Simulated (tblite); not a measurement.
# C$_{6}$H$_{10}$N$_{2}$: saddle-point search

C$_{6}$H$_{10}$N$_{2}$, computed with GFN2-xTB saddle search (eigenvector following) and harmonic vibrations, gas phase (tblite 0.8.0).

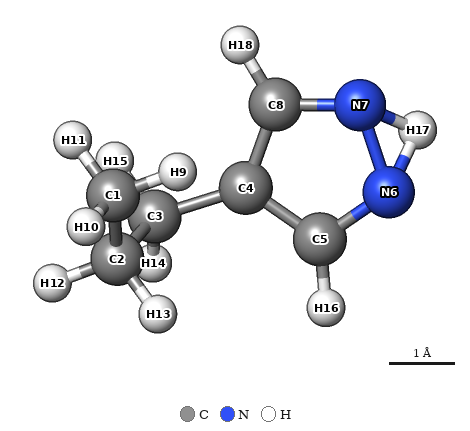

Figure 1. The input geometry (ball-and-stick view, seen at a tilt; atoms are numbered from 1 in the order of the input).

Input file:
```
{"job": {"xc": "GFN2-xTB", "basis": "xTB", "kind": "saddle"}, "charge": 0, "multiplicity": 1}
C     -1.713660     0.931860    -0.842131
C     -1.707036     0.029410     0.384895
C     -0.645063    -1.072584     0.278727
C      0.726453    -0.493742     0.214939
C      1.465202     0.065202     1.255384
N      2.591364     0.609427     0.797013
N      2.626224     0.374720    -0.603740
C      1.522337    -0.305376    -0.910845
H     -0.749834     1.422602    -0.959601
H     -2.479650     1.697719    -0.748054
H     -1.914800     0.351468    -1.740349
H     -2.688304    -0.435889     0.503100
H     -1.510027     0.629127     1.276250
H     -0.719288    -1.726550     1.151083
H     -0.831938    -1.671246    -0.616037
H      1.222634     0.114621     2.299606
H      3.466936     0.078153     0.185545
H      1.338449    -0.598922    -1.925786
```

The first line tells a small driver script what to run in tblite; the rest is the geometry in Å.

Hardware: 1 CPU thread, shared host.

Command:
```bash
OMP_NUM_THREADS=1 python <driver script> task.json out
```

The program's output:
```
step      E/eV     max force
  0    -645.05787   0.0758
  1    -645.05886   0.0186
  2    -645.05889   0.0030
lowest wavenumbers (cm-1): -1574.3 34.0 86.4 139.7 237.4 279.1
```

Trajectory as extended XYZ (Å, eV, eV/Å), 3 frames, from step=0 to step=2:
```
18
Properties=species:S:1:pos:R:3:forces:R:3 step=0 energy=-645.05787
C    -1.7137    0.9319   -0.8421   -0.0020  -0.0040  -0.0010
C    -1.7070    0.0294    0.3849   -0.0050   0.0000   0.0030
C    -0.6451   -1.0726    0.2787    0.0040   0.0000   0.0140
C     0.7265   -0.4937    0.2149    0.0000   0.0000  -0.0260
C     1.4652    0.0652    1.2554    0.0020  -0.0270  -0.0130
N     2.5914    0.6094    0.7970   -0.0420   0.0320   0.0370
N     2.6262    0.3747   -0.6037    0.0480  -0.0400   0.0430
C     1.5223   -0.3054   -0.9108    0.0140   0.0330  -0.0170
H    -0.7498    1.4226   -0.9596   -0.0100   0.0010  -0.0030
H    -2.4796    1.6977   -0.7481   -0.0060   0.0020   0.0010
H    -1.9148    0.3515   -1.7403   -0.0050   0.0040  -0.0040
H    -2.6883   -0.4359    0.5031    0.0020   0.0000  -0.0030
H    -1.5100    0.6291    1.2763   -0.0010   0.0030   0.0000
H    -0.7193   -1.7266    1.1511   -0.0130  -0.0110   0.0100
H    -0.8319   -1.6712   -0.6160    0.0180   0.0150   0.0080
H     1.2226    0.1146    2.2996    0.0210   0.0080  -0.0090
H     3.4669    0.0782    0.1855   -0.0070  -0.0010  -0.0320
H     1.3384   -0.5989   -1.9258   -0.0160  -0.0150  -0.0090
18
Properties=species:S:1:pos:R:3:forces:R:3 step=1 energy=-645.05886
C    -1.7443    0.9213   -0.8602    0.0070  -0.0070   0.0010
C    -1.7060    0.0408    0.3827   -0.0050   0.0070  -0.0060
C    -0.6399   -1.0576    0.2778    0.0000   0.0010   0.0000
C     0.7338   -0.4832    0.2167    0.0110   0.0060   0.0080
C     1.4817    0.0446    1.2669   -0.0050  -0.0040  -0.0090
N     2.6135    0.5851    0.8182   -0.0080  -0.0060  -0.0100
N     2.6459    0.3734   -0.5868   -0.0070  -0.0040   0.0000
C     1.5310   -0.2827   -0.9068    0.0090   0.0060   0.0080
H    -0.7846    1.4119   -1.0108   -0.0160  -0.0090   0.0030
H    -2.5095    1.6875   -0.7596    0.0010  -0.0010   0.0000
H    -1.9683    0.3257   -1.7435    0.0050   0.0070   0.0130
H    -2.6819   -0.4292    0.5271    0.0090   0.0070  -0.0020
H    -1.4967    0.6578    1.2598   -0.0030  -0.0040  -0.0090
H    -0.7172   -1.7132    1.1492    0.0000   0.0000   0.0000
H    -0.8230   -1.6547   -0.6184    0.0000   0.0000   0.0000
H     1.2449    0.0789    2.3128    0.0000  -0.0010  -0.0050
H     3.4807    0.0521    0.2008   -0.0020   0.0000  -0.0010
H     1.3399   -0.5585   -1.9260    0.0030   0.0020   0.0070
18
Properties=species:S:1:pos:R:3:forces:R:3 step=2 energy=-645.05889
C    -1.7439    0.9232   -0.8569    0.0000   0.0010   0.0010
C    -1.7063    0.0396    0.3831    0.0000  -0.0010   0.0000
C    -0.6398   -1.0582    0.2762    0.0000   0.0000   0.0000
C     0.7338   -0.4834    0.2155   -0.0010  -0.0010  -0.0010
C     1.4794    0.0487    1.2644    0.0020   0.0010   0.0010
N     2.6118    0.5876    0.8156    0.0000   0.0000   0.0030
N     2.6471    0.3702   -0.5881   -0.0010   0.0000  -0.0010
C     1.5331   -0.2874   -0.9072    0.0000   0.0000  -0.0010
H    -0.7851    1.4154   -1.0044    0.0010   0.0010  -0.0010
H    -2.5104    1.6880   -0.7558    0.0000   0.0000   0.0000
H    -1.9650    0.3298   -1.7418   -0.0010  -0.0010  -0.0010
H    -2.6819   -0.4307    0.5253    0.0000  -0.0010   0.0000
H    -1.4983    0.6543    1.2617    0.0000   0.0010   0.0010
H    -0.7166   -1.7151    1.1467    0.0000   0.0000   0.0000
H    -0.8230   -1.6541   -0.6207    0.0000   0.0000   0.0000
H     1.2406    0.0873    2.3096    0.0000   0.0000   0.0020
H     3.4803    0.0523    0.2021    0.0000   0.0000   0.0000
H     1.3442   -0.5675   -1.9254    0.0000  -0.0010  -0.0020
```

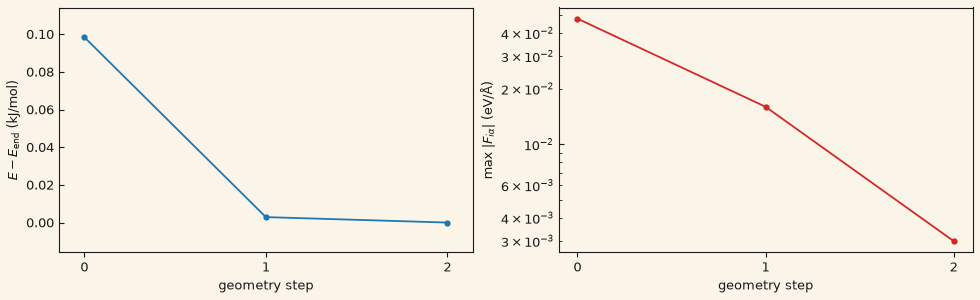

Figure 2. Progress of the saddle-point search, step by step (steps are counted from 0).

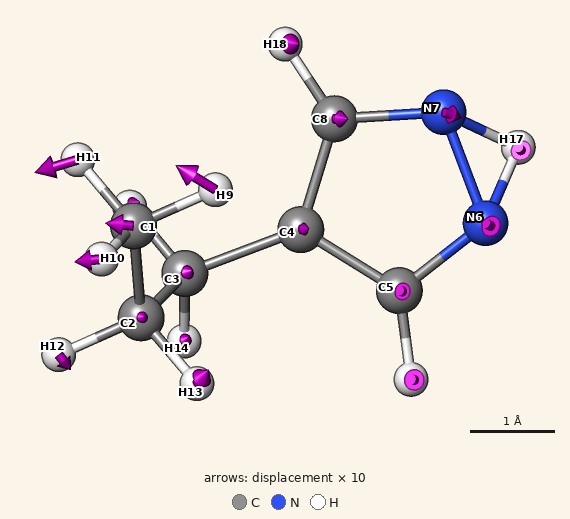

Figure 3. The starting structure with the displacements as pink arrows, magnified 10 times (ball-and-stick view, seen at a tilt). The two geometries are laid on each other by the best rigid fit. Over 2 geometry steps the energy falls by 0.10 kJ/mol. The largest force component goes from 0.048 to 0.003 eV/Å. The atom that moves furthest after the best rigid fit is H9 (0.057 Å). By element the largest moves are H 0.057 Å, N 0.035 Å, C 0.035 Å. (Atoms are counted from 1 in the order of the input.)

Results in brief:

| quantity | value |
| --- | --- |
| outcome | converged |
| total energy | −645.0589 eV |
| point group | C1 |
| wall time | 1.8 s |
| peak memory | 0.19 GiB |

Hardware used: one thread of Arm Neoverse V2. The machine was shared with other jobs.
